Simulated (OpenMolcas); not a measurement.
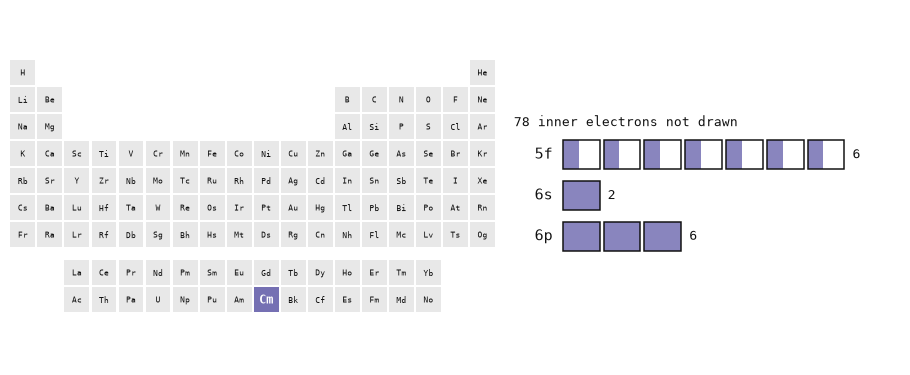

Left, the place of curium in the periodic table; right, the outer shells of the leading configuration of the lowest level: a box for each of the 2l + 1 orbitals, shaded by the share of the shell that is filled, with the electron count at the right.

Multiconfigurational calculation for Cm⁴⁺ complex (part 1 of 2)

- system: Cm⁴⁺ with 8 ligands (F; cube, 2.26 Å), neutralised by 8 outer point charges of +0.5 e, whose field is part of the energies.
- method: state-averaged CASSCF, active space 6 electrons in the shell 5f, basis ANO-RCC-VTZP on the metal and ANO-RCC-VDZP on the ligands, DKH2 scalar Hamiltonian, spin-orbit coupling by RASSI with atomic mean-field integrals (OpenMolcas)

## Results in brief

```tsv
quantity	value
outcome	converged
energy of the lowest spin-free term	−31988.98130 hartree
energy of the lowest spin-orbit level	−31989.03843 hartree
largest spread among components of a term	0.2 cm⁻¹
hardware	1 thread of Arm Neoverse V2, 24 GiB of memory available, shared host
wall time	3.6 min
peak memory	1 GiB
```

## Notes

Without dynamic correlation the splittings between terms come out too large, often by 20 to 50 %. Limits: high states of lower spin cut, order of 5f levels may be wrong; covalent bonds, ligand orbitals missing from the active space; distances are set from ionic radii, not optimised; spin-free states above about 42,000 cm⁻¹ are left out of the spin-orbit step.

## Input file
```
&GATEWAY
Coord
9

Cm 0.0 0.0 0.0
F 1.304812 1.304812 1.304812
F 1.304812 1.304812 -1.304812
F 1.304812 -1.304812 1.304812
F 1.304812 -1.304812 -1.304812
F -1.304812 1.304812 1.304812
F -1.304812 1.304812 -1.304812
F -1.304812 -1.304812 1.304812
F -1.304812 -1.304812 -1.304812
Basis=Cm.ANO-RCC-VTZP,F.ANO-RCC-VDZP
Group=XYZ
NoMove
AngMom=0.0 0.0 0.0
AMFI
RICD
XField
4 Angstrom 0
3.152333 3.152333 3.152333 0.500000
3.152333 3.152333 -3.152333 0.500000
3.152333 -3.152333 3.152333 0.500000
3.152333 -3.152333 -3.152333 0.500000
&SEWARD
&RASSCF
FileOrb=start.orb
Symmetry=1
Spin=7
nActEl=6 0 0
Inactive=41 42
Ras2=0 7
CIRoot=7 7 1
SDav=7
CIMx=300
Iter=150 100
PrWF=0.3
OrbListing=Nothing
MaxOrb=0
LevShft=1.0
>>> COPY $Project.JobIph JOB001
&RASSCF
FileOrb=start.orb
Symmetry=1
Spin=5
nActEl=6 0 0
Inactive=41 42
Ras2=0 7
CIRoot=140 140 1
SDav=140
CIMx=300
Iter=150 100
PrWF=0.3
OrbListing=Nothing
MaxOrb=0
CIOnly
LevShft=1.0
>>> COPY $Project.JobIph JOB002
&RASSCF
FileOrb=start.orb
Symmetry=1
Spin=3
nActEl=6 0 0
Inactive=41 42
Ras2=0 7
CIRoot=162 162 1
SDav=588
CIMx=300
Iter=150 100
PrWF=0.3
OrbListing=Nothing
MaxOrb=0
CIOnly
LevShft=1.0
>>> COPY $Project.JobIph JOB003
&RASSCF
FileOrb=start.orb
Symmetry=1
Spin=1
nActEl=6 0 0
Inactive=41 42
Ras2=0 7
CIRoot=162 162 1
SDav=490
CIMx=300
Iter=150 100
PrWF=0.3
OrbListing=Nothing
MaxOrb=0
CIOnly
LevShft=1.0
>>> COPY $Project.JobIph JOB004
&RASSI
NrOfJobIphs=3 7 88 75
1 2 3 4 5 6 7
1 2 3 4 5 6 7 8 9 10 11 12 13 14 15 16 17 18 19 20 21 22 23 24 25 26 27
28 29 30 31 32 33 34 35 36 37 38 39 40 41 42 43 44 45 46 47 48 49 50 51
52 53 54 55 56 57 58 59 60 61 62 63 64 65 66 67 68 69 70 71 72 73 74 75
76 77 78 79 80 81 82 83 84 85 86 87 88
1 2 3 4 5 6 7 8 9 10 11 12 13 14 15 16 17 18 19 20 21 22 23 24 25 26 27
28 29 30 31 32 33 34 35 36 37 38 39 40 41 42 43 44 45 46 47 48 49 50 51
52 53 54 55 56 57 58 59 60 61 62 63 64 65 66 67 68 69 70 71 72 73 74 75
IphNames
JOB001
JOB002
JOB003
EJob
SpinOrbit
DIPRint=1.0
SOCoupling=1000.0
Subsets=2
Property=9
'ANGMOM' 1 'ANGMOM' 2 'ANGMOM' 3 'MLTPL  1' 1 'MLTPL  1' 2 'MLTPL  1' 3
'AMFI' 1 'AMFI' 2 'AMFI' 3
SOProperty=3
'ANGMOM' 1 'ANGMOM' 2 'ANGMOM' 3
```

The file start.orb holds starting orbitals from an earlier step. A driver script formed the levels outside the program, from RASSI's spin-orbit matrix and the active-space energies, averaged over the components of each term or state.

Run as:
```bash
OMP_NUM_THREADS=1 MOLCAS_MEM=2457 MOLCAS_PROJECT=a pymolcas a.inp > a.log  # once for each step of the input, in one work folder
```

## Log (extracts)
```
--- SEWARD ---
Basis set label: CM.ANO-RCC...9S8P6D4F2G1H.

      Electronic valence basis set:
      ------------------
      Associated Effective Charge  96.000000 au
      Associated Actual Charge     96.000000 au
      Nuclear Model: Point charge

      Shell  nPrim  nBasis  Cartesian Spherical Contaminant
         s      26       9        X
         p      23       8        X
         d      17       6                 X
         f      13       4                 X
         g       5       2                 X
         h       3       1                 X
                  Relativistic Douglas-Kroll-Hess integrals:
                    - DKH order of Hamiltonian: 2
                    - DKH order of Properties : 0
                  Atomic mean-field integrals
--- RASSCF ---
Wave function specifications:
      -----------------------------

      Number of closed shell electrons         166
      Number of electrons in active shells       6
      Max number of holes in RAS1 space          0
      Max nr of electrons in RAS3 space          0
      Number of inactive orbitals               83
      Number of active orbitals                  7
      Number of secondary orbitals             142
      Spin quantum number                      3.0
      State symmetry                             1
Orbital specifications:
      -----------------------

      Symmetry species                           1   2
                                                ag  au
      Frozen orbitals                            0   0
      Inactive orbitals                         41  42
      Active orbitals                            0   7
      RAS1 orbitals                              0   0
      RAS2 orbitals                              0   7
      RAS3 orbitals                              0   0
      Secondary orbitals                        72  70
      Deleted orbitals                           0   0
      Number of basis functions                113 119
      Number of CSFs                             7
      Number of root(s) required                 7
      Iter CI   SX   CI       RASSCF       Energy    max ROT     max BLB   max BLB  Level Ln srch  Step   QN
          iter iter root      energy       change     param      element    value   shift minimum  type update
 Nr of preliminary CI iterations:   1
      Total energies have been shifted. Add               -31000.00 au
        1   1   11    0  -987.62246713    0.00E+00  -5.39E-02   21  65 1  3.40E-01*  1.22   0.00    SX    NO
        2   1   13    0  -988.74905427   -1.13E+00* -2.38E-02   21  65 1  1.02E-01*  0.80   0.00    SX    NO
        3   1   13    0  -988.93122180   -1.82E-01*  1.05E-02   23  78 1  4.88E-02*  0.68   0.00    SX    NO
        4   1   12    0  -988.95861613   -2.74E-02* -4.93E-03   36  51 1 -1.59E-02*  0.64   0.00    SX    NO
        5   1   12    0  -988.96475688   -6.14E-03* -3.95E-03   36  51 1 -7.24E-03*  0.63   1.85    LS   YES
        6   1   12    0  -988.96641477   -1.66E-03* -1.29E-03   17  67 1 -1.15E-02*  0.62   1.07    QN   YES
        7   1   11    0  -988.96685689   -4.42E-04* -8.14E-04   15  77 1  3.56E-03*  0.62   1.00    QN   YES
        8   1   10    0  -988.96697930   -1.22E-04* -3.31E-04   18  74 1 -1.07E-03*  0.62   1.41    LS   YES
        9   1   10    0  -988.96699046   -1.12E-05* -3.38E-04   22  80 2 -1.19E-03*  0.62   1.00    QN   YES
       10   1    9    0  -988.96700481   -1.44E-05* -1.47E-04   21  69 2  4.97E-04*  0.62   1.44    QN   YES
       11   1    8    0  -988.96700843   -3.61E-06* -3.92E-05   44  51 2 -7.78E-05   0.62   1.13    QN   YES
       12   1    7    0  -988.96700869   -2.60E-07* -2.30E-05   18  68 1 -3.36E-05   0.62   1.34    QN   YES
       13   1    6    0  -988.96700872   -3.75E-08*  7.31E-06   22  83 2  1.38E-05   0.62   1.13    QN   YES
       14   1    5    0  -988.96700873   -2.26E-09   4.03E-06   22  46 2  4.22E-06   0.62   2.50    QN   YES
      Convergence after 14 iterations
       15   1    5    0  -988.96700873   -4.80E-10   4.03E-06   22  46 2  1.27E-06   0.62   2.50    QN   YES
      Natural orbitals and occupation numbers for root  1
      sym 2:  -0.000000   1.000000   1.000000   1.000000   1.000000   1.000000   1.000000
      Natural orbitals and occupation numbers for root  2
      sym 2:   1.000000   1.000000   1.000000   0.000000   1.000000   1.000000   1.000000
      Natural orbitals and occupation numbers for root  3
      sym 2:   1.000000   0.000000   1.000000   1.000000   1.000000   1.000000   1.000000
::    RASSCF root number  1 Total energy: -31988.98129871
::    RASSCF root number  2 Total energy: -31988.96606427
::    RASSCF root number  3 Total energy: -31988.96606427
::    RASSCF root number  4 Total energy: -31988.96606427
::    RASSCF root number  5 Total energy: -31988.96318986
::    RASSCF root number  6 Total energy: -31988.96318986
::    RASSCF root number  7 Total energy: -31988.96318986
--- RASSCF ---
Wave function specifications:
      -----------------------------

      Number of closed shell electrons         166
      Number of electrons in active shells       6
      Max number of holes in RAS1 space          0
      Max nr of electrons in RAS3 space          0
      Number of inactive orbitals               83
      Number of active orbitals                  7
      Number of secondary orbitals             142
      Spin quantum number                      2.0
      State symmetry                             1
Orbital specifications:
      -----------------------

      Symmetry species                           1   2
                                                ag  au
      Frozen orbitals                            0   0
      Inactive orbitals                         41  42
      Active orbitals                            0   7
      RAS1 orbitals                              0   0
      RAS2 orbitals                              0   7
      RAS3 orbitals                              0   0
      Secondary orbitals                        72  70
      Deleted orbitals                           0   0
      Number of basis functions                113 119
      Number of CSFs                           140
      Number of root(s) required               140
      Iter CI   SX   CI       RASSCF       Energy    max ROT     max BLB   max BLB  Level Ln srch  Step   QN
          iter iter root      energy       change     param      element    value   shift minimum  type update
 Nr of preliminary CI iterations:   1
        1   1    0    0-31988.79323060    0.00E+00   0.00E+00   47  54 2 -1.12E-02*  0.00   0.00    SX    NO
      Natural orbitals and occupation numbers for root  1
      sym 2:   0.641804   0.480024   1.070784   0.805815   1.070986   1.062835   0.867752
      Natural orbitals and occupation numbers for root  2
      sym 2:   0.480024   0.676237   1.068223   0.735162   1.069382   1.065010   0.905962
      Natural orbitals and occupation numbers for root  3
      sym 2:   0.442020   0.826634   1.026240   0.851426   0.981262   1.070368   0.802050
::    RASSCF root number  1 Total energy: -31988.88282742
::    RASSCF root number  2 Total energy: -31988.88282742
::    RASSCF root number  3 Total energy: -31988.88005612
::    RASSCF root number  4 Total energy: -31988.88005612
::    RASSCF root number  5 Total energy: -31988.88005612
::    RASSCF root number  6 Total energy: -31988.87695679
::    RASSCF root number  7 Total energy: -31988.87695679
::    RASSCF root number  8 Total energy: -31988.87683536
::    RASSCF root number  9 Total energy: -31988.87683536
::    RASSCF root number 10 Total energy: -31988.87683536
::    RASSCF root number 11 Total energy: -31988.87564375
::    RASSCF root number 12 Total energy: -31988.86657602
::    RASSCF root number 13 Total energy: -31988.86657602
::    RASSCF root number 14 Total energy: -31988.86657602
::    RASSCF root number 15 Total energy: -31988.86601657
::    RASSCF root number 16 Total energy: -31988.86601657
::    RASSCF root number 17 Total energy: -31988.86601657
::    RASSCF root number 18 Total energy: -31988.86359724
::    RASSCF root number 19 Total energy: -31988.86359724
::    RASSCF root number 20 Total energy: -31988.86359724
::    RASSCF root number 21 Total energy: -31988.86264595
::    RASSCF root number 22 Total energy: -31988.86264595
::    RASSCF root number 23 Total energy: -31988.85970152
::    RASSCF root number 24 Total energy: -31988.85970152
::    RASSCF root number 25 Total energy: -31988.85970152
::    RASSCF root number 26 Total energy: -31988.85970076
::    RASSCF root number 27 Total energy: -31988.85970076
::    RASSCF root number 28 Total energy: -31988.85946746
::    RASSCF root number 29 Total energy: -31988.85946746
::    RASSCF root number 30 Total energy: -31988.85946746
--- RASSCF ---
Wave function specifications:
      -----------------------------

      Number of closed shell electrons         166
      Number of electrons in active shells       6
      Max number of holes in RAS1 space          0
      Max nr of electrons in RAS3 space          0
      Number of inactive orbitals               83
      Number of active orbitals                  7
      Number of secondary orbitals             142
      Spin quantum number                      1.0
      State symmetry                             1
Orbital specifications:
      -----------------------

      Symmetry species                           1   2
                                                ag  au
      Frozen orbitals                            0   0
      Inactive orbitals                         41  42
      Active orbitals                            0   7
      RAS1 orbitals                              0   0
      RAS2 orbitals                              0   7
      RAS3 orbitals                              0   0
      Secondary orbitals                        72  70
      Deleted orbitals                           0   0
      Number of basis functions                113 119
      Number of CSFs                           588
      Number of root(s) required               162
      Iter CI   SX   CI       RASSCF       Energy    max ROT     max BLB   max BLB  Level Ln srch  Step   QN
          iter iter root      energy       change     param      element    value   shift minimum  type update
 Nr of preliminary CI iterations:   1
        1   1    0    0-31988.78566130    0.00E+00   0.00E+00   21  44 1 -1.48E-02*  0.00   0.00    SX    NO
      Natural orbitals and occupation numbers for root  1
      sym 2:   0.161192   0.717849   1.228420   0.717849   1.228420   1.228420   0.717849
      Natural orbitals and occupation numbers for root  2
      sym 2:   0.615924   0.173123   1.109388   0.624335   1.337904   1.350498   0.788828
      Natural orbitals and occupation numbers for root  3
      sym 2:   0.175107   0.770498   1.374631   0.656126   1.291533   1.131835   0.600270
::    RASSCF root number  1 Total energy: -31988.81179887
::    RASSCF root number  2 Total energy: -31988.81177831
::    RASSCF root number  3 Total energy: -31988.81177831
::    RASSCF root number  4 Total energy: -31988.81177831
::    RASSCF root number  5 Total energy: -31988.81092962
::    RASSCF root number  6 Total energy: -31988.81092962
::    RASSCF root number  7 Total energy: -31988.81092962
::    RASSCF root number  8 Total energy: -31988.80964894
::    RASSCF root number  9 Total energy: -31988.80964894
::    RASSCF root number 10 Total energy: -31988.80955504
::    RASSCF root number 11 Total energy: -31988.80955504
::    RASSCF root number 12 Total energy: -31988.80955504
::    RASSCF root number 13 Total energy: -31988.80814461
::    RASSCF root number 14 Total energy: -31988.80814461
::    RASSCF root number 15 Total energy: -31988.80814461
::    RASSCF root number 16 Total energy: -31988.80443859
::    RASSCF root number 17 Total energy: -31988.80443859
::    RASSCF root number 18 Total energy: -31988.80443859
::    RASSCF root number 19 Total energy: -31988.80412527
::    RASSCF root number 20 Total energy: -31988.80412527
::    RASSCF root number 21 Total energy: -31988.80412527
::    RASSCF root number 22 Total energy: -31988.80391742
::    RASSCF root number 23 Total energy: -31988.80391742
::    RASSCF root number 24 Total energy: -31988.80391742
::    RASSCF root number 25 Total energy: -31988.80310205
::    RASSCF root number 26 Total energy: -31988.80310205
::    RASSCF root number 27 Total energy: -31988.80292172
::    RASSCF root number 28 Total energy: -31988.80292172
::    RASSCF root number 29 Total energy: -31988.80292172
::    RASSCF root number 30 Total energy: -31988.80158202
--- RASSCF ---
Wave function specifications:
      -----------------------------

      Number of closed shell electrons         166
      Number of electrons in active shells       6
      Max number of holes in RAS1 space          0
      Max nr of electrons in RAS3 space          0
      Number of inactive orbitals               83
      Number of active orbitals                  7
      Number of secondary orbitals             142
      Spin quantum number                      0.0
      State symmetry                             1
Orbital specifications:
      -----------------------

      Symmetry species                           1   2
                                                ag  au
      Frozen orbitals                            0   0
      Inactive orbitals                         41  42
      Active orbitals                            0   7
      RAS1 orbitals                              0   0
      RAS2 orbitals                              0   7
      RAS3 orbitals                              0   0
      Secondary orbitals                        72  70
      Deleted orbitals                           0   0
      Number of basis functions                113 119
      Number of CSFs                           490
      Number of root(s) required               162
      Iter CI   SX   CI       RASSCF       Energy    max ROT     max BLB   max BLB  Level Ln srch  Step   QN
          iter iter root      energy       change     param      element    value   shift minimum  type update
 Nr of preliminary CI iterations:   1
        1   1    0    0-31988.74370093    0.00E+00   0.00E+00   47  54 2 -1.57E-02*  0.00   0.00    SX    NO
      Natural orbitals and occupation numbers for root  1
      sym 2:   0.053971   0.401917   1.580093   0.401917   1.580093   1.580093   0.401917
      Natural orbitals and occupation numbers for root  2
      sym 2:   0.388275   0.075438   1.584315   0.596889   1.092482   1.384050   0.878551
      Natural orbitals and occupation numbers for root  3
      sym 2:   0.967200   0.053888   1.587321   0.397135   1.012963   1.485626   0.495867
::    RASSCF root number  1 Total energy: -31988.78210479
::    RASSCF root number  2 Total energy: -31988.77994407
::    RASSCF root number  3 Total energy: -31988.77994407
::    RASSCF root number  4 Total energy: -31988.77994407
::    RASSCF root number  5 Total energy: -31988.77875088
::    RASSCF root number  6 Total energy: -31988.77875088
::    RASSCF root number  7 Total energy: -31988.77875088
::    RASSCF root number  8 Total energy: -31988.77867012
::    RASSCF root number  9 Total energy: -31988.77701625
::    RASSCF root number 10 Total energy: -31988.77395409
::    RASSCF root number 11 Total energy: -31988.77395409
::    RASSCF root number 12 Total energy: -31988.77345773
::    RASSCF root number 13 Total energy: -31988.77345773
::    RASSCF root number 14 Total energy: -31988.77345773
::    RASSCF root number 15 Total energy: -31988.77208259
::    RASSCF root number 16 Total energy: -31988.77208259
::    RASSCF root number 17 Total energy: -31988.77208259
::    RASSCF root number 18 Total energy: -31988.77207670
::    RASSCF root number 19 Total energy: -31988.77112081
::    RASSCF root number 20 Total energy: -31988.77112081
::    RASSCF root number 21 Total energy: -31988.77112081
::    RASSCF root number 22 Total energy: -31988.77029099
::    RASSCF root number 23 Total energy: -31988.76978667
::    RASSCF root number 24 Total energy: -31988.76978667
::    RASSCF root number 25 Total energy: -31988.76978667
::    RASSCF root number 26 Total energy: -31988.76926217
::    RASSCF root number 27 Total energy: -31988.76926217
::    RASSCF root number 28 Total energy: -31988.76916273
::    RASSCF root number 29 Total energy: -31988.76916273
::    RASSCF root number 30 Total energy: -31988.76916273
```

(Continued in part 2.)
